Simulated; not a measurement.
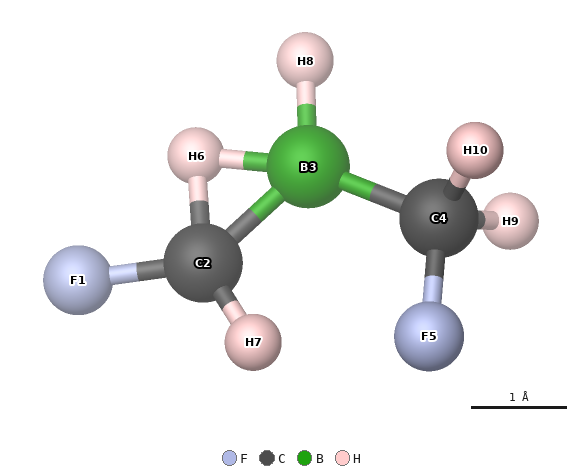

The structure as given in the input (ball-and-stick view, seen at a tilt; atoms are numbered from 1 in the order of the input). Bond lengths as drawn: B–C 1.51 to 1.59 Å, B–H 1.23 Å, C–F 1.35 to 1.37 Å and C–H 1.11 to 1.25 Å.

## Molecular dynamics, with input and output: C$_{2}$H$_{5}$BF$_{2}$ (part 1 of 5)

System: C$_{2}$H$_{5}$BF$_{2}$.
Method: RKS LDA/def2-SVP.

It belongs to a series of runs on one base structure; here: dynamics from the highest image of the converged band. Figures and captions count atoms from 1; the log counts them from 0 in places.

Input file:
```yaml
crystal:
  periodic: [false, false, false]
  atoms:
    - { symbol: F, position_ang: [0.379711, -2.520234, -0.713701] }
    - { symbol: C, position_ang: [0.231, -1.197756, -0.500183] }
    - { symbol: B, position_ang: [-0.14865, -0.20944, 0.581323] }
    - { symbol: C, position_ang: [-0.084127, 1.280604, 0.034659] }
    - { symbol: F, position_ang: [0.30676, 1.357843, -1.271193] }
    - { symbol: H, position_ang: [-0.100058, -1.438697, 0.680602] }
    - { symbol: H, position_ang: [0.446165, -0.535795, -1.367049] }
    - { symbol: H, position_ang: [-0.481519, -0.404552, 1.750309] }
    - { symbol: H, position_ang: [-1.092013, 1.748649, 0.143025] }
    - { symbol: H, position_ang: [0.625932, 1.868178, 0.665206] }
basis:
  gaussian: { orbitals: def2-SVP }
hamiltonian:
  xc: lda
md:
  timestep: 0.5
  n_steps: 200
  ensemble: nve
  temperature: 300.0
  initial_velocities: maxwell_boltzmann
  seed: 7579
```

Machine: 2 threads of Arm Neoverse V1, 24 GiB of memory available, shared host.

Launch command:
```bash
dft run input.yaml --threads 2 --pin off --max-ram 3072MiB --backend cpu --events-out ev --progress --plain --runs-dir out
```

Output:
```
Engine: dft, aarch64-unknown-linux-gnu
Functional definition: SPW92
  exchange = slater_x
  correlation = pw_c
1056 factors; their error is unknown
mean field evaluation 1: about -8186.8487 eV, gradient 4.7e1 eV
mean field evaluation 2: about -8180.6933 eV, gradient 6.7e1 eV
mean field evaluation 4: about -8192.8514 eV, gradient 4.4e0 eV
mean field evaluation 8: about -8192.8785 eV, gradient 2.5e-1 eV
mean field evaluation 16: about -8192.8289 eV, gradient 1.7e-4 eV
mean field -8192.82886378 eV, -301.0809074452 hartree, gradient 3.7e-5 eV, S^2 0.000000; 0 other end points of the search recorded, 0 dependent functions left out
the calculation of the forces begins
reference -8192.82888905 eV, -301.0809083736 hartree; 20, 20 occupied and 75, 75 virtual orbitals, 1056 factors
md step     0: t =     0.00 fs  T =   300.0 K  F+E_penalty+E_count = -8192.82886378 eV  E_kin = 0.310224 eV  conserved = -8192.51863979 eV  (28 SCF iters)
these checks for a lower state are left out or cut short: starts, cluster_reference, orbital_swaps, neighbouring_geometries, increment
1056 factors; their error is unknown
mean field -8192.82007662 eV, -301.0805845230 hartree, gradient 1.2e-5 eV, S^2 0.000000; 0 other end points of the search recorded, 0 dependent functions left out
the calculation of the forces begins
reference -8192.82010185 eV, -301.0805854500 hartree; 20, 20 occupied and 75, 75 virtual orbitals, 1056 factors
md step     1: t =     0.50 fs  T =   291.7 K  F+E_penalty+E_count = -8192.82007662 eV  E_kin = 0.301613 eV  conserved = -8192.51846333 eV  (33 SCF iters)
[... from here on the SCF iterations and repeated set-up lines of each step are left out, up to the last step ...]
md step     2: t =     1.00 fs  T =   269.4 K  F+E_penalty+E_count = -8192.79671581 eV  E_kin = 0.278625 eV  conserved = -8192.51809117 eV  (32 SCF iters)
md step     3: t =     1.50 fs  T =   238.7 K  F+E_penalty+E_count = -8192.76451094 eV  E_kin = 0.246881 eV  conserved = -8192.51763041 eV  (32 SCF iters)
md step     4: t =     2.00 fs  T =   206.4 K  F+E_penalty+E_count = -8192.73065756 eV  E_kin = 0.213464 eV  conserved = -8192.51719308 eV  (32 SCF iters)
md step     5: t =     2.50 fs  T =   179.1 K  F+E_penalty+E_count = -8192.70202905 eV  E_kin = 0.185152 eV  conserved = -8192.51687686 eV  (32 SCF iters)
md step     6: t =     3.00 fs  T =   161.4 K  F+E_penalty+E_count = -8192.68361322 eV  E_kin = 0.166865 eV  conserved = -8192.51674774 eV  (32 SCF iters)
md step     7: t =     3.50 fs  T =   155.3 K  F+E_penalty+E_count = -8192.67745214 eV  E_kin = 0.160624 eV  conserved = -8192.51682806 eV  (33 SCF iters)
md step     8: t =     4.00 fs  T =   159.8 K  F+E_penalty+E_count = -8192.68228761 eV  E_kin = 0.165196 eV  conserved = -8192.51709126 eV  (32 SCF iters)
md step     9: t =     4.50 fs  T =   170.7 K  F+E_penalty+E_count = -8192.69398673 eV  E_kin = 0.176519 eV  conserved = -8192.51746771 eV  (32 SCF iters)
md step    10: t =     5.00 fs  T =   182.6 K  F+E_penalty+E_count = -8192.70665707 eV  E_kin = 0.188799 eV  conserved = -8192.51785854 eV  (32 SCF iters)
md step    11: t =     5.50 fs  T =   189.6 K  F+E_penalty+E_count = -8192.71423130 eV  E_kin = 0.196079 eV  conserved = -8192.51815266 eV  (32 SCF iters)
md step    12: t =     6.00 fs  T =   187.6 K  F+E_penalty+E_count = -8192.71222895 eV  E_kin = 0.193979 eV  conserved = -8192.51824976 eV  (32 SCF iters)
md step    13: t =     6.50 fs  T =   175.3 K  F+E_penalty+E_count = -8192.69932172 eV  E_kin = 0.181232 eV  conserved = -8192.51808995 eV  (32 SCF iters)
md step    14: t =     7.00 fs  T =   155.2 K  F+E_penalty+E_count = -8192.67821757 eV  E_kin = 0.160527 eV  conserved = -8192.51769013 eV  (32 SCF iters)
md step    15: t =     7.50 fs  T =   133.6 K  F+E_penalty+E_count = -8192.65531769 eV  E_kin = 0.138151 eV  conserved = -8192.51716642 eV  (32 SCF iters)
md step    16: t =     8.00 fs  T =   118.1 K  F+E_penalty+E_count = -8192.63885970 eV  E_kin = 0.122151 eV  conserved = -8192.51670877 eV  (32 SCF iters)
md step    17: t =     8.50 fs  T =   115.6 K  F+E_penalty+E_count = -8192.63599162 eV  E_kin = 0.119497 eV  conserved = -8192.51649487 eV  (29 SCF iters)
md step    18: t =     9.00 fs  T =   129.1 K  F+E_penalty+E_count = -8192.65007622 eV  E_kin = 0.133486 eV  conserved = -8192.51659056 eV  (32 SCF iters)
md step    19: t =     9.50 fs  T =   157.4 K  F+E_penalty+E_count = -8192.67968538 eV  E_kin = 0.162771 eV  conserved = -8192.51691419 eV  (32 SCF iters)
md step    20: t =    10.00 fs  T =   195.8 K  F+E_penalty+E_count = -8192.71980298 eV  E_kin = 0.202507 eV  conserved = -8192.51729549 eV  (32 SCF iters)
md step    21: t =    10.50 fs  T =   238.7 K  F+E_penalty+E_count = -8192.76439424 eV  E_kin = 0.246819 eV  conserved = -8192.51757541 eV  (31 SCF iters)
md step    22: t =    11.00 fs  T =   281.6 K  F+E_penalty+E_count = -8192.80887645 eV  E_kin = 0.291205 eV  conserved = -8192.51767098 eV  (31 SCF iters)
md step    23: t =    11.50 fs  T =   322.9 K  F+E_penalty+E_count = -8192.85148330 eV  E_kin = 0.333903 eV  conserved = -8192.51758036 eV  (31 SCF iters)
md step    24: t =    12.00 fs  T =   363.7 K  F+E_penalty+E_count = -8192.89339424 eV  E_kin = 0.376045 eV  conserved = -8192.51734945 eV  (31 SCF iters)
md step    25: t =    12.50 fs  T =   407.2 K  F+E_penalty+E_count = -8192.93807934 eV  E_kin = 0.421041 eV  conserved = -8192.51703812 eV  (31 SCF iters)
md step    26: t =    13.00 fs  T =   458.1 K  F+E_penalty+E_count = -8192.99037135 eV  E_kin = 0.473668 eV  conserved = -8192.51670320 eV  (31 SCF iters)
md step    27: t =    13.50 fs  T =   521.4 K  F+E_penalty+E_count = -8193.05555151 eV  E_kin = 0.539154 eV  conserved = -8192.51639772 eV  (31 SCF iters)
md step    28: t =    14.00 fs  T =   601.8 K  F+E_penalty+E_count = -8193.13848942 eV  E_kin = 0.622310 eV  conserved = -8192.51617922 eV  (30 SCF iters)
md step    29: t =    14.50 fs  T =   702.7 K  F+E_penalty+E_count = -8193.24275192 eV  E_kin = 0.726639 eV  conserved = -8192.51611325 eV  (31 SCF iters)
md step    30: t =    15.00 fs  T =   825.3 K  F+E_penalty+E_count = -8193.36964370 eV  E_kin = 0.853378 eV  conserved = -8192.51626559 eV  (31 SCF iters)
md step    31: t =    15.50 fs  T =   967.6 K  F+E_penalty+E_count = -8193.51730083 eV  E_kin = 1.000620 eV  conserved = -8192.51668109 eV  (31 SCF iters)
md step    32: t =    16.00 fs  T =  1124.5 K  F+E_penalty+E_count = -8193.68014597 eV  E_kin = 1.162795 eV  conserved = -8192.51735062 eV  (31 SCF iters)
md step    33: t =    16.50 fs  T =  1287.1 K  F+E_penalty+E_count = -8193.84914118 eV  E_kin = 1.330955 eV  conserved = -8192.51818609 eV  (31 SCF iters)
md step    34: t =    17.00 fs  T =  1444.9 K  F+E_penalty+E_count = -8194.01313024 eV  E_kin = 1.494097 eV  conserved = -8192.51903333 eV  (31 SCF iters)
md step    35: t =    17.50 fs  T =  1587.2 K  F+E_penalty+E_count = -8194.16105122 eV  E_kin = 1.641326 eV  conserved = -8192.51972548 eV  (31 SCF iters)
md step    36: t =    18.00 fs  T =  1706.0 K  F+E_penalty+E_count = -8194.28426310 eV  E_kin = 1.764114 eV  conserved = -8192.52014891 eV  (30 SCF iters)
md step    37: t =    18.50 fs  T =  1796.5 K  F+E_penalty+E_count = -8194.37802356 eV  E_kin = 1.857726 eV  conserved = -8192.52029748 eV  (31 SCF iters)
md step    38: t =    19.00 fs  T =  1857.8 K  F+E_penalty+E_count = -8194.44138755 eV  E_kin = 1.921111 eV  conserved = -8192.52027630 eV  (31 SCF iters)
md step    39: t =    19.50 fs  T =  1891.0 K  F+E_penalty+E_count = -8194.47562175 eV  E_kin = 1.955408 eV  conserved = -8192.52021339 eV  (30 SCF iters)
md step    40: t =    20.00 fs  T =  1897.5 K  F+E_penalty+E_count = -8194.48231251 eV  E_kin = 1.962135 eV  conserved = -8192.52017704 eV  (29 SCF iters)
md step    41: t =    20.50 fs  T =  1878.3 K  F+E_penalty+E_count = -8194.46240536 eV  E_kin = 1.942265 eV  conserved = -8192.52014078 eV  (30 SCF iters)
md step    42: t =    21.00 fs  T =  1834.1 K  F+E_penalty+E_count = -8194.41663499 eV  E_kin = 1.896611 eV  conserved = -8192.52002439 eV  (30 SCF iters)
md step    43: t =    21.50 fs  T =  1766.8 K  F+E_penalty+E_count = -8194.34676359 eV  E_kin = 1.827000 eV  conserved = -8192.51976346 eV  (30 SCF iters)
md step    44: t =    22.00 fs  T =  1680.0 K  F+E_penalty+E_count = -8194.25661796 eV  E_kin = 1.737270 eV  conserved = -8192.51934806 eV  (30 SCF iters)
md step    45: t =    22.50 fs  T =  1579.7 K  F+E_penalty+E_count = -8194.15231239 eV  E_kin = 1.633489 eV  conserved = -8192.51882307 eV  (29 SCF iters)
md step    46: t =    23.00 fs  T =  1473.2 K  F+E_penalty+E_count = -8194.04163382 eV  E_kin = 1.523371 eV  conserved = -8192.51826240 eV  (31 SCF iters)
md step    47: t =    23.50 fs  T =  1368.6 K  F+E_penalty+E_count = -8193.93295112 eV  E_kin = 1.415209 eV  conserved = -8192.51774259 eV  (30 SCF iters)
md step    48: t =    24.00 fs  T =  1273.3 K  F+E_penalty+E_count = -8193.83405810 eV  E_kin = 1.316735 eV  conserved = -8192.51732282 eV  (30 SCF iters)
md step    49: t =    24.50 fs  T =  1193.5 K  F+E_penalty+E_count = -8193.75124237 eV  E_kin = 1.234202 eV  conserved = -8192.51704071 eV  (31 SCF iters)
md step    50: t =    25.00 fs  T =  1133.2 K  F+E_penalty+E_count = -8193.68868786 eV  E_kin = 1.171776 eV  conserved = -8192.51691210 eV  (31 SCF iters)
md step    51: t =    25.50 fs  T =  1094.0 K  F+E_penalty+E_count = -8193.64822601 eV  E_kin = 1.131294 eV  conserved = -8192.51693176 eV  (31 SCF iters)
md step    52: t =    26.00 fs  T =  1075.7 K  F+E_penalty+E_count = -8193.62943049 eV  E_kin = 1.112358 eV  conserved = -8192.51707295 eV  (31 SCF iters)
md step    53: t =    26.50 fs  T =  1076.1 K  F+E_penalty+E_count = -8193.63006083 eV  E_kin = 1.112775 eV  conserved = -8192.51728616 eV  (31 SCF iters)
md step    54: t =    27.00 fs  T =  1092.1 K  F+E_penalty+E_count = -8193.64685337 eV  E_kin = 1.129350 eV  conserved = -8192.51750386 eV  (30 SCF iters)
md step    55: t =    27.50 fs  T =  1120.7 K  F+E_penalty+E_count = -8193.67657962 eV  E_kin = 1.158925 eV  conserved = -8192.51765481 eV  (30 SCF iters)
md step    56: t =    28.00 fs  T =  1159.9 K  F+E_penalty+E_count = -8193.71712860 eV  E_kin = 1.199433 eV  conserved = -8192.51769591 eV  (29 SCF iters)
md step    57: t =    28.50 fs  T =  1209.3 K  F+E_penalty+E_count = -8193.76813685 eV  E_kin = 1.250483 eV  conserved = -8192.51765394 eV  (30 SCF iters)
md step    58: t =    29.00 fs  T =  1269.6 K  F+E_penalty+E_count = -8193.83055858 eV  E_kin = 1.312900 eV  conserved = -8192.51765840 eV  (30 SCF iters)
md step    59: t =    29.50 fs  T =  1341.1 K  F+E_penalty+E_count = -8193.90475047 eV  E_kin = 1.386816 eV  conserved = -8192.51793453 eV  (30 SCF iters)
md step    60: t =    30.00 fs  T =  1420.2 K  F+E_penalty+E_count = -8193.98728951 eV  E_kin = 1.468563 eV  conserved = -8192.51872607 eV  (30 SCF iters)
md step    61: t =    30.50 fs  T =  1496.6 K  F+E_penalty+E_count = -8194.06776412 eV  E_kin = 1.547615 eV  conserved = -8192.52014864 eV  (30 SCF iters)
md step    62: t =    31.00 fs  T =  1552.8 K  F+E_penalty+E_count = -8194.12771008 eV  E_kin = 1.605701 eV  conserved = -8192.52200926 eV  (30 SCF iters)
md step    63: t =    31.50 fs  T =  1567.3 K  F+E_penalty+E_count = -8194.14431605 eV  E_kin = 1.620701 eV  conserved = -8192.52361528 eV  (30 SCF iters)
md step    64: t =    32.00 fs  T =  1525.7 K  F+E_penalty+E_count = -8194.10138314 eV  E_kin = 1.577655 eV  conserved = -8192.52372808 eV  (31 SCF iters)
md step    65: t =    32.50 fs  T =  1437.1 K  F+E_penalty+E_count = -8194.00726192 eV  E_kin = 1.486098 eV  conserved = -8192.52116442 eV  (30 SCF iters)
md step    66: t =    33.00 fs  T =  1347.0 K  F+E_penalty+E_count = -8193.90942033 eV  E_kin = 1.392907 eV  conserved = -8192.51651351 eV  (31 SCF iters)
md step    67: t =    33.50 fs  T =  1323.3 K  F+E_penalty+E_count = -8193.88166602 eV  E_kin = 1.368435 eV  conserved = -8192.51323142 eV  (31 SCF iters)
md step    68: t =    34.00 fs  T =  1410.4 K  F+E_penalty+E_count = -8193.97318704 eV  E_kin = 1.458499 eV  conserved = -8192.51468815 eV  (29 SCF iters)
md step    69: t =    34.50 fs  T =  1588.6 K  F+E_penalty+E_count = -8194.16245787 eV  E_kin = 1.642699 eV  conserved = -8192.51975867 eV  (30 SCF iters)
md step    70: t =    35.00 fs  T =  1788.0 K  F+E_penalty+E_count = -8194.37315867 eV  E_kin = 1.848906 eV  conserved = -8192.52425253 eV  (30 SCF iters)
md step    71: t =    35.50 fs  T =  1941.2 K  F+E_penalty+E_count = -8194.53317270 eV  E_kin = 2.007397 eV  conserved = -8192.52577540 eV  (30 SCF iters)
md step    72: t =    36.00 fs  T =  2018.1 K  F+E_penalty+E_count = -8194.61171185 eV  E_kin = 2.086865 eV  conserved = -8192.52484728 eV  (30 SCF iters)
md step    73: t =    36.50 fs  T =  2023.5 K  F+E_penalty+E_count = -8194.61544463 eV  E_kin = 2.092495 eV  conserved = -8192.52294982 eV  (30 SCF iters)
md step    74: t =    37.00 fs  T =  1979.5 K  F+E_penalty+E_count = -8194.56811118 eV  E_kin = 2.046979 eV  conserved = -8192.52113259 eV  (30 SCF iters)
md step    75: t =    37.50 fs  T =  1909.6 K  F+E_penalty+E_count = -8194.49452026 eV  E_kin = 1.974710 eV  conserved = -8192.51981058 eV  (30 SCF iters)
md step    76: t =    38.00 fs  T =  1832.0 K  F+E_penalty+E_count = -8194.41341253 eV  E_kin = 1.894393 eV  conserved = -8192.51901950 eV  (28 SCF iters)
md step    77: t =    38.50 fs  T =  1757.6 K  F+E_penalty+E_count = -8194.33616907 eV  E_kin = 1.817517 eV  conserved = -8192.51865168 eV  (29 SCF iters)
md step    78: t =    39.00 fs  T =  1691.8 K  F+E_penalty+E_count = -8194.26801477 eV  E_kin = 1.749451 eV  conserved = -8192.51856383 eV  (29 SCF iters)
md step    79: t =    39.50 fs  T =  1635.6 K  F+E_penalty+E_count = -8194.20998328 eV  E_kin = 1.691370 eV  conserved = -8192.51861284 eV  (29 SCF iters)
md step    80: t =    40.00 fs  T =  1588.2 K  F+E_penalty+E_count = -8194.16100220 eV  E_kin = 1.642337 eV  conserved = -8192.51866546 eV  (30 SCF iters)
md step    81: t =    40.50 fs  T =  1548.5 K  F+E_penalty+E_count = -8194.11987467 eV  E_kin = 1.601264 eV  conserved = -8192.51861049 eV  (30 SCF iters)
md step    82: t =    41.00 fs  T =  1516.9 K  F+E_penalty+E_count = -8194.08693602 eV  E_kin = 1.568546 eV  conserved = -8192.51838982 eV  (29 SCF iters)
md step    83: t =    41.50 fs  T =  1495.9 K  F+E_penalty+E_count = -8194.06492472 eV  E_kin = 1.546880 eV  conserved = -8192.51804461 eV  (29 SCF iters)
md step    84: t =    42.00 fs  T =  1489.8 K  F+E_penalty+E_count = -8194.05837746 eV  E_kin = 1.540611 eV  conserved = -8192.51776661 eV  (29 SCF iters)
md step    85: t =    42.50 fs  T =  1501.8 K  F+E_penalty+E_count = -8194.07085054 eV  E_kin = 1.552939 eV  conserved = -8192.51791160 eV  (29 SCF iters)
md step    86: t =    43.00 fs  T =  1528.8 K  F+E_penalty+E_count = -8194.09986665 eV  E_kin = 1.580950 eV  conserved = -8192.51891711 eV  (30 SCF iters)
md step    87: t =    43.50 fs  T =  1556.8 K  F+E_penalty+E_count = -8194.13095027 eV  E_kin = 1.609880 eV  conserved = -8192.52107036 eV  (30 SCF iters)
md step    88: t =    44.00 fs  T =  1557.3 K  F+E_penalty+E_count = -8194.13440079 eV  E_kin = 1.610338 eV  conserved = -8192.52406234 eV  (30 SCF iters)
md step    89: t =    44.50 fs  T =  1494.2 K  F+E_penalty+E_count = -8194.07150494 eV  E_kin = 1.545149 eV  conserved = -8192.52635563 eV  (30 SCF iters)
md step    90: t =    45.00 fs  T =  1347.8 K  F+E_penalty+E_count = -8193.91872791 eV  E_kin = 1.393722 eV  conserved = -8192.52500545 eV  (31 SCF iters)
md step    91: t =    45.50 fs  T =  1151.7 K  F+E_penalty+E_count = -8193.70893750 eV  E_kin = 1.190904 eV  conserved = -8192.51803377 eV  (31 SCF iters)
md step    92: t =    46.00 fs  T =  1008.1 K  F+E_penalty+E_count = -8193.55205773 eV  E_kin = 1.042490 eV  conserved = -8192.50956787 eV  (31 SCF iters)
md step    93: t =    46.50 fs  T =  1026.4 K  F+E_penalty+E_count = -8193.57004450 eV  E_kin = 1.061387 eV  conserved = -8192.50865726 eV  (31 SCF iters)
md step    94: t =    47.00 fs  T =  1216.8 K  F+E_penalty+E_count = -8193.77504052 eV  E_kin = 1.258233 eV  conserved = -8192.51680783 eV  (30 SCF iters)
md step    95: t =    47.50 fs  T =  1474.7 K  F+E_penalty+E_count = -8194.05039161 eV  E_kin = 1.524937 eV  conserved = -8192.52545422 eV  (28 SCF iters)
md step    96: t =    48.00 fs  T =  1678.6 K  F+E_penalty+E_count = -8194.26440391 eV  E_kin = 1.735844 eV  conserved = -8192.52855962 eV  (30 SCF iters)
md step    97: t =    48.50 fs  T =  1771.6 K  F+E_penalty+E_count = -8194.35905905 eV  E_kin = 1.831980 eV  conserved = -8192.52707955 eV  (30 SCF iters)
md step    98: t =    49.00 fs  T =  1760.7 K  F+E_penalty+E_count = -8194.34477032 eV  E_kin = 1.820713 eV  conserved = -8192.52405710 eV  (30 SCF iters)
md step    99: t =    49.50 fs  T =  1680.8 K  F+E_penalty+E_count = -8194.25938574 eV  E_kin = 1.738061 eV  conserved = -8192.52132469 eV  (30 SCF iters)
md step   100: t =    50.00 fs  T =  1567.4 K  F+E_penalty+E_count = -8194.14020066 eV  E_kin = 1.620800 eV  conserved = -8192.51940065 eV  (30 SCF iters)
md step   101: t =    50.50 fs  T =  1447.0 K  F+E_penalty+E_count = -8194.01455518 eV  E_kin = 1.496363 eV  conserved = -8192.51819236 eV  (30 SCF iters)
md step   102: t =    51.00 fs  T =  1337.0 K  F+E_penalty+E_count = -8193.90004483 eV  E_kin = 1.382577 eV  conserved = -8192.51746779 eV  (30 SCF iters)
md step   103: t =    51.50 fs  T =  1247.9 K  F+E_penalty+E_count = -8193.80741898 eV  E_kin = 1.290388 eV  conserved = -8192.51703121 eV  (30 SCF iters)
md step   104: t =    52.00 fs  T =  1186.1 K  F+E_penalty+E_count = -8193.74324384 eV  E_kin = 1.226476 eV  conserved = -8192.51676764 eV  (30 SCF iters)
md step   105: t =    52.50 fs  T =  1155.5 K  F+E_penalty+E_count = -8193.71151324 eV  E_kin = 1.194879 eV  conserved = -8192.51663435 eV  (30 SCF iters)
md step   106: t =    53.00 fs  T =  1158.1 K  F+E_penalty+E_count = -8193.71424303 eV  E_kin = 1.197606 eV  conserved = -8192.51663711 eV  (30 SCF iters)
md step   107: t =    53.50 fs  T =  1193.9 K  F+E_penalty+E_count = -8193.75136993 eV  E_kin = 1.234564 eV  conserved = -8192.51680550 eV  (29 SCF iters)
md step   108: t =    54.00 fs  T =  1260.2 K  F+E_penalty+E_count = -8193.82031711 eV  E_kin = 1.303140 eV  conserved = -8192.51717737 eV  (30 SCF iters)
md step   109: t =    54.50 fs  T =  1351.6 K  F+E_penalty+E_count = -8193.91546263 eV  E_kin = 1.397661 eV  conserved = -8192.51780130 eV  (30 SCF iters)
md step   110: t =    55.00 fs  T =  1459.0 K  F+E_penalty+E_count = -8194.02749864 eV  E_kin = 1.508747 eV  conserved = -8192.51875144 eV  (30 SCF iters)
md step   111: t =    55.50 fs  T =  1568.9 K  F+E_penalty+E_count = -8194.14248130 eV  E_kin = 1.622340 eV  conserved = -8192.52014089 eV  (30 SCF iters)
md step   112: t =    56.00 fs  T =  1661.7 K  F+E_penalty+E_count = -8194.24043784 eV  E_kin = 1.718339 eV  conserved = -8192.52209879 eV  (31 SCF iters)
```

Time and hardware: the LDA/def2-SVP dynamics run behind this (10 atoms in its input) took 3.2 min of wall time on 2 threads of Arm Neoverse V1. The machine was shared with other jobs. The program was a development build.
